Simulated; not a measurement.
Geometry relaxation of SrAgB (part 1 of 2)

SrAgB (Pmmm, 3 atoms in the cell), computed with DFT PBE, scalar-relativistic, plane waves, PAW, no spin polarisation.

The structure was made by a generator, so it may or may not be a known phase. Figures and captions count atoms from 1; the log counts them from 0 in places.

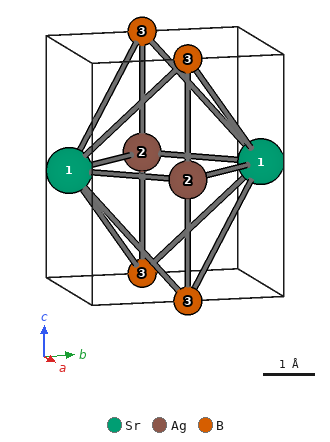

Figure 1. The structure as given in the input (ball-and-stick view of the cell of the calculation, seen slightly off an axis; atoms are numbered from 1 in the order of the input).

## The input
```yaml
crystal:
  lattice:
    - [3.43470723, 0.0, 0.0]
    - [0.0, 3.97467401, 0.0]
    - [0.0, 0.0, 4.90953919]
  atoms:
    - { symbol: Sr, position: [0.5, 0.0, 0.5] }
    - { symbol: Ag, position: [0.0, 0.5, 0.5] }
    - { symbol: B, position: [0.0, 0.5, 0.0] }
basis:
  ecutwfc: 420
kpoints:
  mp_grid: { grid: [6, 4, 4] }
hamiltonian:
  xc: pbe
scf:
  occupations: { method: gaussian, width: 0.1 }
  lower_state_search: "off"
output:
  forces: true
  stress: true
  eigenvalues: true
relax:
  adjacent_minimum: "off"
  f_tol: 0.04
  max_steps: 70
  cell: { stress_tol: 0.4 }
```

Machine: 1 thread of Intel Xeon @ 2.50GHz (Skylake/Cascade Lake), 16 GiB of memory available, shared host.

Command:
```bash
dft run input.yaml --threads 1 --pin off --max-ram 2560MiB --backend cpu --events-out ev --progress --plain --runs-dir out
```

## What the program printed
```
Engine: dft, x86_64-unknown-linux-gnu
Pseudopotentials: kind: paw
Pseudopotential: Sr, paw, valence charge 10, recommended cutoff 420 eV (normal), Sr.paw
Pseudopotential: Ag, paw, valence charge 19, recommended cutoff 420 eV (normal), Ag.paw
Pseudopotential: B, paw, valence charge 3, recommended cutoff 420 eV (normal), B.paw
Functional definition: PBE
  parameter kappa = 0.804
  parameter beta = 0.06672455060314922
  exchange = pbe_x(kappa = kappa, mu = beta*pi^2/3)
  correlation = pbe_c(beta = beta)
Crystal: 3 atoms, lattice volume = 67.024 Å³
Basis set: ecut = 420 eV, 1311 PW (Γ), exchange–correlation on 48×54×72 points (8 copies of the dense FFT grid, shifted against one another)
Bands: 20, of which v1, the nominal top of the filled ones, is band 16 counted from 1 (15 counted from 0)
Symmetry: 8 space group operations
Space group: Pmmm (ITA 47), of the structure as read, at distance tolerance 4.1e-5 Å
k-points: 36 of 96
Non-local potential: Sr, projectors of the file, l = 0: 3, l = 1: 2, l = 2: 2
Non-local potential: Ag, projectors of the file, l = 0: 3, l = 1: 2, l = 2: 2, l = 3: 1
Non-local potential: B, projectors of the file, l = 0: 2, l = 1: 2, l = 2: 1
PAW form: soft (Blöchl's): semilocal exchange-correlation on the pseudo side does not see the compensation charge
PAW one-centre angular grid: Sr, 110 points (default); XC on 64 Gauss nodes
PAW one-centre angular grid: Ag, 590 points (default); XC on 64 Gauss nodes
PAW one-centre angular grid: B, 110 points (default); XC on 64 Gauss nodes
Initial density: superposition of atomic densities (neutral atoms: chi_scale 0, normalization atom), corrected by the library's trained network
Initial wavefunctions: pseudopotential atomic-orbital guess
Functional: x = pbe(κ = 0.804, μ = 0.2195149727645171), c = pbe(β = 0.06672455060314922)
SCF iter   1: F=—  HF=-11286.105451 eV  |F-HF|=—  |Δ(HF+E_count)|=         —  Δρ=5.46e-3  dr2=4.16e-2  ethr=1.77e-3  ⟨swp⟩=6.4  Hψ=3967  notcnv=0
preconditioner: auto → LDOS  [metal: Δε(μ)=0.139 eV  Ē_g=10.779 eV  σ=0.100 eV  W_gap=0.49  n_scr=14 (ndim 8)  ℏωp=21.3 eV  f_vac=0.018  D(μ)=1.05/eV (n_scr^D=4)  β→1.0]
SCF iter   2: F=—  HF=-11286.097831 eV  |F-HF|=—  |Δ(HF+E_count)|=   7.62e-3  Δρ=2.19e-3  dr2=4.98e-3  ethr=1.30e-4  ⟨swp⟩=2.4  Hψ=1445  notcnv=0  defer=2
SCF iter   3: F=—  HF=-11286.097184 eV  |F-HF|=—  |Δ(HF+E_count)|=   6.48e-4  Δρ=9.72e-4  dr2=6.99e-4  ethr=1.56e-5  ⟨swp⟩=2.1  Hψ=1119  notcnv=0  defer=2
SCF iter   4: F=—  HF=-11286.097085 eV  |F-HF|=—  |Δ(HF+E_count)|=   9.90e-5  Δρ=5.42e-4  dr2=1.77e-4  ethr=2.18e-6  ⟨swp⟩=2.0  Hψ=1256  notcnv=0  defer=2
SCF iter   5: F=—  HF=-11286.097038 eV  |F-HF|=—  |Δ(HF+E_count)|=   4.64e-5  Δρ=1.28e-4  dr2=1.08e-5  ethr=5.53e-7  ⟨swp⟩=2.1  Hψ=961  notcnv=0  defer=2
SCF iter   6: F=—  HF=-11286.097053 eV  |F-HF|=—  |Δ(HF+E_count)|=   1.53e-5  Δρ=3.13e-5  dr2=5.93e-7  ethr=3.39e-8  ⟨swp⟩=2.2  Hψ=1040  notcnv=0  defer=2
SCF iter   7: F=-11286.097053 eV  HF=-11286.097053 eV  |F-HF|=1.57e-9  |Δ(HF+E_count)|=   9.82e-9  Δρ=3.49e-6  dr2=9.44e-9  ethr=3.13e-10  ⟨swp⟩=7.1  Hψ=3615  notcnv=0
SCF 1 converged in 7 iterations: F = -11286.097053 eV  dr2 = 9.44e-9
  greatest PAW one-centre occupation: 1.001 electrons in one spin orbital (limit 2), on the Ag atom at site 1 (counted from 0), in its partial waves of l = 0
relax step   1: F+E_penalty+E_count = -11286.09705349 eV  Δ(F+E_penalty+E_count) = +0.000e0 eV  max|allowed force component| = 6.446e-29 eV/Å  Δτ_max = 0.0000 Å  P = +10.722 GPa  Ω = 67.024 Å³  (7 SCF iters, dr2 threshold 1.00e-7 eV, accepted)
Crystal: 3 atoms, lattice volume = 70.515 Å³
Basis set: ecut = 420 eV, 1343 PW (Γ), exchange–correlation on 48×54×72 points (8 copies of the dense FFT grid, shifted against one another)
Initial density: handed on by an earlier stage of this run
Initial wavefunctions: those handed on with the density
iter 1 solved again at ethr=2.15e-4 eV; its pass at ethr=3.10e-3 eV (dr2=6.86e-2 eV) is discarded
SCF iter   1: F=—  HF=-11287.365777 eV  |F-HF|=—  |Δ(HF+E_count)|=         —  Δρ=7.51e-3  dr2=6.89e-2  ethr=2.15e-4  ⟨swp⟩=1.0  Hψ=4783  notcnv=0
preconditioner: auto → Kerker (q_TF=auto, 2.392 Å⁻¹)  [metal: Δε(μ)=0.094 eV  Ē_g=10.680 eV  σ=0.100 eV  W_gap=0.42  n_scr=18 (ndim 8)  ℏωp=20.7 eV  f_vac=0.000  D(μ)=1.31/eV (n_scr^D=6)]
SCF iter   2: F=—  HF=-11287.354652 eV  |F-HF|=—  |Δ(HF+E_count)|=   1.11e-2  Δρ=4.01e-3  dr2=1.83e-2  ethr=2.15e-4  ⟨swp⟩=1.8  Hψ=782  notcnv=0
SCF iter   3: F=—  HF=-11287.351394 eV  |F-HF|=—  |Δ(HF+E_count)|=   3.26e-3  Δρ=8.68e-4  dr2=9.59e-4  ethr=5.73e-5  ⟨swp⟩=2.0  Hψ=795  notcnv=0
SCF iter   4: F=—  HF=-11287.351409 eV  |F-HF|=—  |Δ(HF+E_count)|=   1.53e-5  Δρ=4.19e-4  dr2=1.24e-4  ethr=3.00e-6  ⟨swp⟩=2.0  Hψ=971  notcnv=0
SCF iter   5: F=—  HF=-11287.351443 eV  |F-HF|=—  |Δ(HF+E_count)|=   3.38e-5  Δρ=2.00e-4  dr2=3.46e-5  ethr=3.88e-7  ⟨swp⟩=2.0  Hψ=1241  notcnv=0
SCF iter   6: F=—  HF=-11287.351445 eV  |F-HF|=—  |Δ(HF+E_count)|=   2.53e-6  Δρ=5.96e-5  dr2=5.04e-6  ethr=1.08e-7  ⟨swp⟩=2.6  Hψ=1003  notcnv=0
SCF iter   7: F=—  HF=-11287.351447 eV  |F-HF|=—  |Δ(HF+E_count)|=   1.40e-6  Δρ=1.52e-5  dr2=4.39e-7  ethr=1.58e-8  ⟨swp⟩=2.2  Hψ=929  notcnv=0
SCF iter   8: F=-11287.351447 eV  HF=-11287.351447 eV  |F-HF|=1.94e-9  |Δ(HF+E_count)|=   1.33e-7  Δρ=4.34e-6  dr2=3.25e-8  ethr=9.37e-10  ⟨swp⟩=6.5  Hψ=3031  notcnv=0
SCF 2 converged in 8 iterations: F = -11287.351447 eV  dr2 = 3.25e-8
relax step   2: F+E_penalty+E_count = -11287.35144684 eV  Δ(F+E_penalty+E_count) = -1.254e0 eV  max|allowed force component| = 1.785e-29 eV/Å  Δτ_max = 0.0000 Å  P = +4.572 GPa  Ω = 70.515 Å³  energy of the carried Pulay correction = -8.990e-4 eV  (8 SCF iters, dr2 threshold 3.00e-7 eV, accepted)
Crystal: 3 atoms, lattice volume = 70.436 Å³
Basis set: ecut = 420 eV, 1389 PW (Γ), exchange–correlation on 48×54×72 points (8 copies of the dense FFT grid, shifted against one another)
iter 1 solved again at ethr=1.87e-4 eV; its pass at ethr=3.10e-3 eV (dr2=6.00e-2 eV) is discarded
SCF iter   1: F=—  HF=-11288.055702 eV  |F-HF|=—  |Δ(HF+E_count)|=         —  Δρ=7.85e-3  dr2=6.01e-2  ethr=1.87e-4  ⟨swp⟩=1.2  Hψ=4712  notcnv=0
preconditioner: auto → Kerker (q_TF=auto, 2.392 Å⁻¹)  [metal: Δε(μ)=0.007 eV  Ē_g=10.652 eV  σ=0.100 eV  W_gap=0.04  n_scr=18 (ndim 8)  ℏωp=20.8 eV  f_vac=0.000  D(μ)=1.86/eV (n_scr^D=10)]
SCF iter   2: F=—  HF=-11288.044461 eV  |F-HF|=—  |Δ(HF+E_count)|=   1.12e-2  Δρ=3.26e-3  dr2=8.67e-3  ethr=1.87e-4  ⟨swp⟩=2.1  Hψ=963  notcnv=0
preconditioner: auto → Resta (q_TF=auto, 2.392 Å⁻¹)  ε∞=4.8  [insulator: Δε(μ)=0.132 eV  Ē_g=10.692 eV  σ=0.100 eV  W_gap=0.51  n_scr=18 (ndim 8)  ℏωp=20.8 eV  f_vac=0.001  D(μ)=1.92/eV (n_scr^D=14)  ε∞_Penn≈4.8]
SCF iter   3: F=—  HF=-11288.043152 eV  |F-HF|=—  |Δ(HF+E_count)|=   1.31e-3  Δρ=1.24e-3  dr2=9.86e-4  ethr=2.71e-5  ⟨swp⟩=2.0  Hψ=885  notcnv=0
SCF iter   4: F=—  HF=-11288.043149 eV  |F-HF|=—  |Δ(HF+E_count)|=   2.60e-6  Δρ=4.26e-4  dr2=1.67e-4  ethr=3.08e-6  ⟨swp⟩=2.1  Hψ=993  notcnv=0
SCF iter   5: F=—  HF=-11288.043209 eV  |F-HF|=—  |Δ(HF+E_count)|=   5.99e-5  Δρ=1.11e-4  dr2=1.33e-5  ethr=5.23e-7  ⟨swp⟩=2.1  Hψ=979  notcnv=0
SCF iter   6: F=—  HF=-11288.043219 eV  |F-HF|=—  |Δ(HF+E_count)|=   9.21e-6  Δρ=2.08e-5  dr2=4.90e-7  ethr=4.16e-8  ⟨swp⟩=2.1  Hψ=1056  notcnv=0
SCF iter   7: F=-11288.043219 eV  HF=-11288.043219 eV  |F-HF|=6.30e-9  |Δ(HF+E_count)|=   1.77e-7  Δρ=4.97e-6  dr2=1.83e-8  ethr=9.37e-10  ⟨swp⟩=6.8  Hψ=3192  notcnv=0
SCF 3 converged in 7 iterations: F = -11288.043219 eV  dr2 = 1.83e-8
relax step   3: F+E_penalty+E_count = -11288.04321869 eV  Δ(F+E_penalty+E_count) = -6.918e-1 eV  max|allowed force component| = 4.700e-30 eV/Å  Δτ_max = 0.0000 Å  P = +4.142 GPa  Ω = 70.436 Å³  energy of the carried Pulay correction = -8.271e-4 eV  (7 SCF iters, dr2 threshold 3.00e-7 eV, accepted)
Crystal: 3 atoms, lattice volume = 71.273 Å³
iter 1 solved again at ethr=2.81e-4 eV; its pass at ethr=3.10e-3 eV (dr2=9.01e-2 eV) is discarded
SCF iter   1: F=—  HF=-11288.539997 eV  |F-HF|=—  |Δ(HF+E_count)|=         —  Δρ=9.63e-3  dr2=9.02e-2  ethr=2.81e-4  ⟨swp⟩=1.0  Hψ=4713  notcnv=0
preconditioner: auto → Kerker (q_TF=auto, 2.387 Å⁻¹)  [metal: Δε(μ)=0.049 eV  Ē_g=10.675 eV  σ=0.100 eV  W_gap=0.27  n_scr=18 (ndim 8)  ℏωp=20.6 eV  f_vac=0.000  D(μ)=1.61/eV (n_scr^D=6)]
SCF iter   2: F=—  HF=-11288.522662 eV  |F-HF|=—  |Δ(HF+E_count)|=   1.73e-2  Δρ=3.75e-3  dr2=1.36e-2  ethr=2.81e-4  ⟨swp⟩=2.0  Hψ=1010  notcnv=0
SCF iter   3: F=—  HF=-11288.520586 eV  |F-HF|=—  |Δ(HF+E_count)|=   2.08e-3  Δρ=1.40e-3  dr2=1.71e-3  ethr=4.24e-5  ⟨swp⟩=1.8  Hψ=887  notcnv=0
SCF iter   4: F=—  HF=-11288.520643 eV  |F-HF|=—  |Δ(HF+E_count)|=   5.67e-5  Δρ=5.65e-4  dr2=5.12e-4  ethr=5.34e-6  ⟨swp⟩=2.3  Hψ=1034  notcnv=0
SCF iter   5: F=—  HF=-11288.520743 eV  |F-HF|=—  |Δ(HF+E_count)|=   1.00e-4  Δρ=1.94e-4  dr2=5.19e-5  ethr=1.60e-6  ⟨swp⟩=2.1  Hψ=967  notcnv=0
SCF iter   6: F=—  HF=-11288.520679 eV  |F-HF|=—  |Δ(HF+E_count)|=   6.46e-5  Δρ=4.97e-5  dr2=2.98e-6  ethr=1.62e-7  ⟨swp⟩=2.1  Hψ=1103  notcnv=0
SCF iter   7: F=-11288.520679 eV  HF=-11288.520679 eV  |F-HF|=3.72e-8  |Δ(HF+E_count)|=   2.81e-7  Δρ=1.52e-5  dr2=1.92e-7  ethr=9.37e-10  ⟨swp⟩=4.8  Hψ=3668  notcnv=0
SCF 4 converged in 7 iterations: F = -11288.520679 eV  dr2 = 1.92e-7
relax step   4: F+E_penalty+E_count = -11288.52067890 eV  Δ(F+E_penalty+E_count) = -4.775e-1 eV  max|allowed force component| = 9.368e-30 eV/Å  Δτ_max = 0.0000 Å  P = +4.409 GPa  Ω = 71.273 Å³  energy of the carried Pulay correction = -9.925e-4 eV  (7 SCF iters, dr2 threshold 3.00e-7 eV, accepted)
Crystal: 3 atoms, lattice volume = 76.565 Å³
Basis set: ecut = 420 eV, 1489 PW (Γ), exchange–correlation on 48×54×72 points (8 copies of the dense FFT grid, shifted against one another)
iter 1 solved again at ethr=1.89e-4 eV; its pass at ethr=3.10e-3 eV (dr2=6.06e-2 eV) is discarded
SCF iter   1: F=—  HF=-11288.708329 eV  |F-HF|=—  |Δ(HF+E_count)|=         —  Δρ=6.65e-3  dr2=6.14e-2  ethr=1.89e-4  ⟨swp⟩=1.0  Hψ=4548  notcnv=0
preconditioner: auto → Kerker (q_TF=auto, 2.359 Å⁻¹)  [metal: Δε(μ)=0.034 eV  Ē_g=10.625 eV  σ=0.100 eV  W_gap=0.19  n_scr=18 (ndim 8)  ℏωp=19.9 eV  f_vac=0.007  D(μ)=2.03/eV (n_scr^D=18)]
SCF iter   2: F=—  HF=-11288.695615 eV  |F-HF|=—  |Δ(HF+E_count)|=   1.27e-2  Δρ=3.12e-3  dr2=1.06e-2  ethr=1.89e-4  ⟨swp⟩=2.0  Hψ=979  notcnv=0
SCF iter   3: F=—  HF=-11288.693404 eV  |F-HF|=—  |Δ(HF+E_count)|=   2.21e-3  Δρ=1.47e-3  dr2=3.44e-3  ethr=3.33e-5  ⟨swp⟩=1.3  Hψ=763  notcnv=0
SCF iter   4: F=—  HF=-11288.692480 eV  |F-HF|=—  |Δ(HF+E_count)|=   9.24e-4  Δρ=4.38e-4  dr2=2.41e-4  ethr=1.08e-5  ⟨swp⟩=2.0  Hψ=902  notcnv=0
SCF iter   5: F=—  HF=-11288.692225 eV  |F-HF|=—  |Δ(HF+E_count)|=   2.55e-4  Δρ=1.97e-4  dr2=3.38e-5  ethr=7.53e-7  ⟨swp⟩=2.2  Hψ=1140  notcnv=0
SCF iter   6: F=—  HF=-11288.692225 eV  |F-HF|=—  |Δ(HF+E_count)|=   2.57e-9  Δρ=4.59e-5  dr2=2.18e-6  ethr=1.06e-7  ⟨swp⟩=2.0  Hψ=1020  notcnv=0
SCF iter   7: F=-11288.692225 eV  HF=-11288.692225 eV  |F-HF|=5.15e-8  |Δ(HF+E_count)|=   5.89e-7  Δρ=1.49e-5  dr2=2.36e-7  ethr=9.37e-10  ⟨swp⟩=7.0  Hψ=3328  notcnv=0
SCF 5 converged in 7 iterations: F = -11288.692225 eV  dr2 = 2.36e-7
relax step   5: F+E_penalty+E_count = -11288.69222536 eV  Δ(F+E_penalty+E_count) = -1.715e-1 eV  max|allowed force component| = 3.234e-29 eV/Å  Δτ_max = 0.0000 Å  P = +1.011 GPa  Ω = 76.565 Å³  energy of the carried Pulay correction = -2.303e-3 eV  (7 SCF iters, dr2 threshold 3.00e-7 eV, accepted)
Crystal: 3 atoms, lattice volume = 78.560 Å³
Basis set: ecut = 420 eV, 1529 PW (Γ), exchange–correlation on 48×54×72 points (8 copies of the dense FFT grid, shifted against one another)
iter 1 solved again at ethr=3.29e-5 eV; its pass at ethr=3.10e-3 eV (dr2=1.05e-2 eV) is discarded
SCF iter   1: F=—  HF=-11288.713523 eV  |F-HF|=—  |Δ(HF+E_count)|=         —  Δρ=3.32e-3  dr2=1.06e-2  ethr=3.29e-5  ⟨swp⟩=2.3  Hψ=4504  notcnv=0
preconditioner: auto → Kerker (q_TF=auto, 2.349 Å⁻¹)  [metal: Δε(μ)=0.020 eV  Ē_g=10.527 eV  σ=0.100 eV  W_gap=0.11  n_scr=18 (ndim 8)  ℏωp=19.7 eV  f_vac=0.005  D(μ)=1.69/eV (n_scr^D=6)]
SCF iter   2: F=—  HF=-11288.711845 eV  |F-HF|=—  |Δ(HF+E_count)|=   1.68e-3  Δρ=1.86e-3  dr2=2.81e-3  ethr=3.29e-5  ⟨swp⟩=2.0  Hψ=917  notcnv=0
SCF iter   3: F=—  HF=-11288.711358 eV  |F-HF|=—  |Δ(HF+E_count)|=   4.87e-4  Δρ=8.27e-4  dr2=8.68e-4  ethr=8.79e-6  ⟨swp⟩=2.1  Hψ=1233  notcnv=0
SCF iter   4: F=—  HF=-11288.711168 eV  |F-HF|=—  |Δ(HF+E_count)|=   1.90e-4  Δρ=2.15e-4  dr2=6.83e-5  ethr=2.71e-6  ⟨swp⟩=2.0  Hψ=992  notcnv=0
SCF iter   5: F=—  HF=-11288.711143 eV  |F-HF|=—  |Δ(HF+E_count)|=   2.48e-5  Δρ=7.26e-5  dr2=6.21e-6  ethr=2.13e-7  ⟨swp⟩=2.2  Hψ=1008  notcnv=0
SCF iter   6: F=—  HF=-11288.711144 eV  |F-HF|=—  |Δ(HF+E_count)|=   1.46e-6  Δρ=1.98e-5  dr2=4.47e-7  ethr=1.94e-8  ⟨swp⟩=2.0  Hψ=994  notcnv=0
SCF iter   7: F=-11288.711145 eV  HF=-11288.711145 eV  |F-HF|=7.15e-9  |Δ(HF+E_count)|=   3.69e-7  Δρ=6.96e-6  dr2=5.19e-8  ethr=9.37e-10  ⟨swp⟩=6.0  Hψ=3041  notcnv=0
SCF 6 converged in 7 iterations: F = -11288.711145 eV  dr2 = 5.19e-8
relax step   6: F+E_penalty+E_count = -11288.71114487 eV  Δ(F+E_penalty+E_count) = -1.892e-2 eV  max|allowed force component| = 6.732e-29 eV/Å  Δτ_max = 0.0000 Å  P = -0.157 GPa  Ω = 78.560 Å³  energy of the carried Pulay correction = -2.760e-3 eV  (7 SCF iters, dr2 threshold 3.00e-7 eV, accepted)
Crystal: 3 atoms, lattice volume = 78.515 Å³
Basis set: ecut = 420 eV, 1535 PW (Γ), exchange–correlation on 48×54×72 points (8 copies of the dense FFT grid, shifted against one another)
iter 1 solved again at ethr=1.06e-6 eV; its pass at ethr=3.10e-3 eV (dr2=3.39e-4 eV) is discarded
SCF iter   1: F=—  HF=-11288.712086 eV  |F-HF|=—  |Δ(HF+E_count)|=         —  Δρ=5.85e-4  dr2=3.39e-4  ethr=1.06e-6  ⟨swp⟩=2.2  Hψ=4556  notcnv=0
preconditioner: auto → Kerker (q_TF=auto, 2.349 Å⁻¹)  [metal: Δε(μ)=0.063 eV  Ē_g=10.498 eV  σ=0.100 eV  W_gap=0.34  n_scr=18 (ndim 8)  ℏωp=19.7 eV  f_vac=0.002  D(μ)=1.90/eV (n_scr^D=14)]
SCF iter   2: F=—  HF=-11288.712030 eV  |F-HF|=—  |Δ(HF+E_count)|=   5.58e-5  Δρ=2.83e-4  dr2=6.13e-5  ethr=1.06e-6  ⟨swp⟩=2.2  Hψ=937  notcnv=0
SCF iter   3: F=—  HF=-11288.711951 eV  |F-HF|=—  |Δ(HF+E_count)|=   7.87e-5  Δρ=1.09e-4  dr2=1.15e-5  ethr=1.91e-7  ⟨swp⟩=2.3  Hψ=1150  notcnv=0
SCF iter   4: F=—  HF=-11288.711951 eV  |F-HF|=—  |Δ(HF+E_count)|=   2.37e-8  Δρ=2.58e-5  dr2=5.10e-7  ethr=3.61e-8  ⟨swp⟩=2.1  Hψ=1009  notcnv=0
SCF iter   5: F=-11288.711951 eV  HF=-11288.711951 eV  |F-HF|=1.69e-8  |Δ(HF+E_count)|=   3.03e-7  Δρ=7.28e-6  dr2=5.01e-8  ethr=9.37e-10  ⟨swp⟩=6.1  Hψ=3053  notcnv=0
SCF 7 converged in 5 iterations: F = -11288.711951 eV  dr2 = 5.01e-8
relax step   7: F+E_penalty+E_count = -11288.71195143 eV  Δ(F+E_penalty+E_count) = -8.066e-4 eV  max|allowed force component| = 3.326e-29 eV/Å  Δτ_max = 0.0000 Å  P = -0.007 GPa  Ω = 78.515 Å³  energy of the carried Pulay correction = -2.749e-3 eV  (5 SCF iters, dr2 threshold 3.00e-7 eV, accepted)
Basis set: ecut = 420 eV, 1535 PW (Γ), exchange–correlation on 60×64×60 points (8 copies of the dense FFT grid, shifted against one another)
Initial wavefunctions: pseudopotential atomic-orbital guess (no wavefunctions were taken with the density)
iter 1 solved again at ethr=4.84e-6 eV; its pass at ethr=3.10e-3 eV (dr2=1.55e-3 eV) is discarded
SCF iter   1: F=—  HF=-11288.753637 eV  |F-HF|=—  |Δ(HF+E_count)|=         —  Δρ=1.34e-3  dr2=3.36e-4  ethr=4.84e-6  ⟨swp⟩=3.2  Hψ=5790  notcnv=0
preconditioner: auto → Kerker (q_TF=auto, 2.349 Å⁻¹)  [metal: Δε(μ)=0.063 eV  Ē_g=10.502 eV  σ=0.100 eV  W_gap=0.34  n_scr=18 (ndim 8)  ℏωp=19.7 eV  f_vac=0.003  D(μ)=1.87/eV (n_scr^D=14)]
SCF iter   2: F=—  HF=-11288.754500 eV  |F-HF|=—  |Δ(HF+E_count)|=   8.63e-4  Δρ=6.11e-4  dr2=8.98e-5  ethr=1.05e-6  ⟨swp⟩=2.0  Hψ=1277  notcnv=0
SCF iter   3: F=—  HF=-11288.754782 eV  |F-HF|=—  |Δ(HF+E_count)|=   2.82e-4  Δρ=3.00e-4  dr2=1.86e-5  ethr=2.81e-7  ⟨swp⟩=2.0  Hψ=820  notcnv=0
SCF iter   4: F=—  HF=-11288.754844 eV  |F-HF|=—  |Δ(HF+E_count)|=   6.20e-5  Δρ=1.88e-5  dr2=1.17e-7  ethr=5.80e-8  ⟨swp⟩=2.0  Hψ=995  notcnv=0
SCF iter   5: F=—  HF=-11288.754854 eV  |F-HF|=—  |Δ(HF+E_count)|=   9.59e-6  Δρ=6.87e-6  dr2=3.33e-8  ethr=3.64e-10  ⟨swp⟩=2.0  Hψ=1288  notcnv=0
SCF iter   6: F=—  HF=-11288.754854 eV  |F-HF|=—  |Δ(HF+E_count)|=   7.54e-9  Δρ=1.59e-6  dr2=4.04e-9  ethr=1.04e-10  ⟨swp⟩=2.0  Hψ=995  notcnv=0
SCF iter   7: F=-11288.754854 eV  HF=-11288.754854 eV  |F-HF|=5.46e-12  |Δ(HF+E_count)|=   1.32e-9  Δρ=4.88e-7  dr2=4.27e-10  ethr=6.00e-12  ⟨swp⟩=4.9  Hψ=2587  notcnv=0
SCF 8 converged in 7 iterations: F = -11288.754854 eV  dr2 = 4.27e-10
```

The PBE cell relaxation behind this (3 atoms in its input) took 34 s on one thread of Intel Xeon Platinum 8259CL (Skylake/Cascade Lake). The machine was shared, so the time is rough. The program was a development build.
